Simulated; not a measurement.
**MgFeC2O6: a trial structure relaxed**

Where does MgFeC2O6 go from the start given, K2NaScF6 type (Fm-3m, No. 225)?

Program: an electronic-structure code. Level of theory: DFT PBEsol, scalar-relativistic, plane waves, PAW. These are calculated values, not measurements.

### 1 The system as given

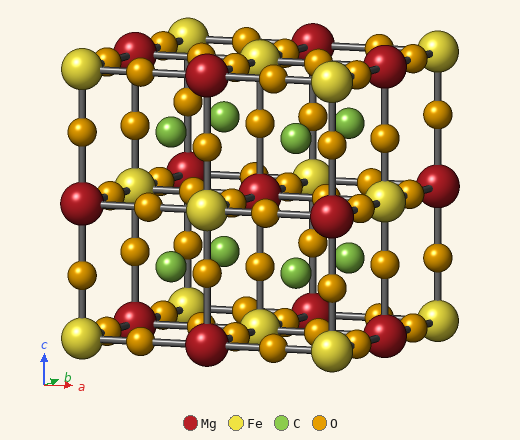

The starting structure, seen slightly off an axis (magnesium red, iron yellow, carbon green, oxygen amber). Atoms on the faces are drawn again on the opposite ones. The cell drawn here is the conventional one.

Coordinates:

```xyz
10
Lattice="0.0000 3.6233 3.6233 3.6233 0.0000 3.6233 3.6233 3.6233 0.0000" Properties=species:S:1:pos:R:3 pbc="T T T"
Mg    3.6233    3.6233    3.6233
Fe    0.0000    0.0000    0.0000
C     1.8116    1.8116    1.8116
C     5.4349    5.4349    5.4349
O     1.6971    3.6233    3.6233
O     3.6233    1.6971    3.6233
O     5.5494    3.6233    3.6233
O     3.6233    5.5494    3.6233
O     3.6233    3.6233    1.6971
O     3.6233    3.6233    5.5494
```

### 2 Probe: one point at the start

input.yaml

```yaml
crystal:
  lattice:
    - [0.0, 3.6232739595, 3.6232739595]
    - [3.6232739595, 0.0, 3.6232739595]
    - [3.6232739595, 3.6232739595, 0.0]
  atoms:
    - { symbol: Mg, position: [0.5, 0.5, 0.5] }
    - { symbol: Fe, position: [0.0, 0.0, 0.0], spin: 4.0 }
    - { symbol: C, position: [0.25, 0.25, 0.25] }
    - { symbol: C, position: [0.75, 0.75, 0.75] }
    - { symbol: O, position: [0.7658, 0.2342, 0.2342] }
    - { symbol: O, position: [0.2342, 0.7658, 0.2342] }
    - { symbol: O, position: [0.2342, 0.7658, 0.7658] }
    - { symbol: O, position: [0.7658, 0.2342, 0.7658] }
    - { symbol: O, position: [0.2342, 0.2342, 0.7658] }
    - { symbol: O, position: [0.7658, 0.7658, 0.2342] }
basis:
  ecutwfc: 420
kpoints:
  mp_grid: { grid: [4, 4, 4] }
hamiltonian:
  xc: pbesol
scf:
  occupations: { method: gaussian, width: 0.1 }
  lower_state_search: "off"
output:
  forces: true
  stress: true
  eigenvalues: true
  populations: true
magnetization:
  spin_polarized: true
```

On the command line:

```sh
dft run input.yaml --threads 1 --pin off --max-ram 2560MiB --backend cpu --events-out ev --progress --plain --runs-dir out
```

The program printed (excerpt; [...] marks lines left out):

```text
[...]
SCF converged after 18 iterations
Magnetization: 3.9468 μB (36.9734 up, 33.0266 down)
Absolute magnetization: 3.9921 μB (∫|ρ↑−ρ↓|, with the PAW one-centre terms)
Spin contamination: 0.0607 ħ² per cell (⟨S²⟩ above its minimum at these occupations)
[...]
Free energy (F): -10196.671896 eV
[...]
E sigma→0 (E₀):  -10196.661258 eV
Entropy (-TS):   -0.021275 eV (-2.128 meV/atom)
Fermi energy:    6.501459 eV
[...]
--- Forces (eV/Å), atoms counted from 1 ---
  atom   1  Mg     0.00000000     0.00000000     0.00000000
  atom   2  Fe    -0.00000000     0.00000000    -0.00000000
  atom   3  C      0.00000000     0.00000000     0.00000000
[...]
  atom   8  O      0.00000000    -1.83885540    -0.00000000
[...]
--- Stress (GPa, compression-positive) ---
       12.353624       0.000000      -0.000000
        0.000000      12.353624      -0.000000
        0.000000       0.000000      12.353624
  P = ⅓ Tr σ = 12.3536 GPa (123.536 kbar)
--- Band table (eV; the first three rows and the last of 16) ---
[...]
--- Löwdin populations: 10 sites ---
  site symbol       q [e]    m [muB]
     0     Mg      8.4069    -0.0073
     1     Fe     14.8570     1.5343
     2      C      3.7736     0.0438
     3      C      3.7736     0.0438
     4      O      6.4942     0.3886
     5      O      6.4942     0.3886
     6      O      6.4942     0.3886
     7      O      6.4942     0.3886
     8      O      6.4942     0.3886
     9      O      6.4942     0.3886
  spilling = 0.003200 (of n_electrons = 70.000000)
```

Run time: 11 s. Hardware: 1 thread of Arm Neoverse V1, shared host; peak memory 0.39 GiB.

By site:

```csv
atom,moment in the atom's sphere (μB),Löwdin electrons
Mg1,0.00,8.41
Fe2,1.51,14.86
C3,0.04,3.77
C4,0.04,3.77
O5,0.29,6.49
O6,0.29,6.49
O7,0.29,6.49
O8,0.29,6.49
O9,0.29,6.49
O10,0.29,6.49
```

The Löwdin counts miss 0.22 of the 70 electrons, which the atomic orbitals do not span, so they are no charges.

The probe gives pressure 12.4 GPa, largest force 1.84 eV/Å, gap on this mesh none (metal). With stress or forces this large, a rough relaxation on a coarse mesh goes ahead of the careful one.

[end of part 1 of 3]
